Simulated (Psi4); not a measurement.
C₂H₈Si₂: interaction calculation (part 3 of 3)

The same run, continued: C₂H₈Si₂; B97-D3(BJ)/cc-pVDZ, RKS (Psi4 1.11). The geometry comes from this level: GFN2-xTB.

Geometry of the input (Å):
```
C  -1.5240  -1.9909  -0.6294
Si -0.2032  -1.0336  0.3547
H  -2.5281  -1.6877  -0.3419
H  -1.4453  -3.0619  -0.4610
H  -1.4171  -1.8169  -1.6965
H  -0.6054  -1.2562  1.7620
C  1.5278  1.9970  0.6252
Si 0.1914  1.0354  -0.3329
H  1.4076  1.8748  1.6977
H  1.4817  3.0608  0.4075
H  2.5247  1.6527  0.3615
H  0.5899  1.2267  -1.7471
```

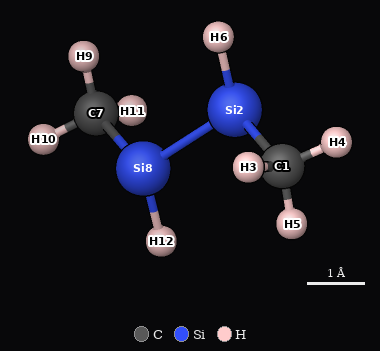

Fig. 1: The structure (ball-and-stick view, seen at a tilt; atoms are numbered from 1 in the order of the input).

What the program printed, continued:
```
    Nuclear Repulsion Energy =             48.5524134471655060
    One-Electron Energy =                -550.9248390906966506
    Two-Electron Energy =                 200.2417775935683153
    DFT Exchange-Correlation Energy =     -27.7631890648636528
    Empirical Dispersion Energy =          -0.0092620513736879
    VV10 Nonlocal Energy =                  0.0000000000000000
    Total Energy =                       -329.9030991662001497

Computation Completed

Properties will be evaluated at   0.000000,   0.000000,   0.000000 [a0]

Properties computed using the SCF density matrix

 Multipole Moments:

 ------------------------------------------------------------------------------------
     Multipole            Electronic (a.u.)      Nuclear  (a.u.)        Total (a.u.)
 ------------------------------------------------------------------------------------

 L = 1.  Multiply by 2.5417464519 to convert [e a0] to [Debye]
 Dipole X            :        -33.2780152           33.7318570            0.4538418
 Dipole Y            :        -64.4514983           64.8021103            0.3506121
 Dipole Z            :          0.4340312           -0.3589346            0.0750966
 Magnitude           :                                                    0.5783949

 ------------------------------------------------------------------------------------

	total time  =          6 seconds =       0.10 minutes

    Psi4 run time: 0:00:06.43

  //>>>>>>>>>>>>>>>>>>>>>>>>>>>>>>>>>>>//
  //          ManyBody Results         //
  //<<<<<<<<<<<<<<<<<<<<<<<<<<<<<<<<<<<//

   ==> N-Body: Valiron-Mayer Function Counterpoise (VMFC) energies <==

              MC n-Body  Total Energy            Interaction Energy                          N-body Contribution to Interaction Energy
                         [Eh]                    [Eh]                  [kcal/mol]            [Eh]                  [kcal/mol]
              §A  1     -659.804535345394        0.000000000000        0.000000000000        0.000000000000        0.000000000000
     FULL/RTN §A  2     -659.903392666898       -0.098857321505      -62.033905796495       -0.098857321505      -62.033905796495

   MC Legend: §A: "(auto)"

   ==> N-Body: Non-Counterpoise Corrected (NoCP) energies <==

              MC n-Body  Total Energy            Interaction Energy                          N-body Contribution to Interaction Energy
                         [Eh]                    [Eh]                  [kcal/mol]            [Eh]                  [kcal/mol]
              §A  1     -659.804535345394        0.000000000000        0.000000000000        0.000000000000        0.000000000000
     FULL/RTN §A  2     -659.904989030849       -0.100453685455      -63.035639298895       -0.100453685455      -63.035639298895

   MC Legend: §A: "(auto)"

   ==> N-Body: Counterpoise Corrected (CP) energies <==

              MC n-Body  Total Energy            Interaction Energy                          N-body Contribution to Interaction Energy
                         [Eh]                    [Eh]                  [kcal/mol]            [Eh]                  [kcal/mol]
              §A  1     -659.804535345394        0.000000000000        0.000000000000        0.000000000000        0.000000000000
     FULL/RTN §A  2     -659.903392666898       -0.098857321505      -62.033905796495       -0.098857321505      -62.033905796495

   MC Legend: §A: "(auto)"

[set-up sections that repeat, and orbital energies of the middle runs, are left out above]
```

Standard output:
```
E = -0.098857322
```

Summary:

| quantity | value |
| --- | --- |
| outcome | converged |
| basis functions | 104 |
| wall time | 28 s |
| peak memory | 0.94 GiB |

Settings noted for this run: orbital_optimizer_package set to ooo.

Hardware used: one thread of Intel Xeon 6975P-C (Granite Rapids). The host was shared with other jobs.
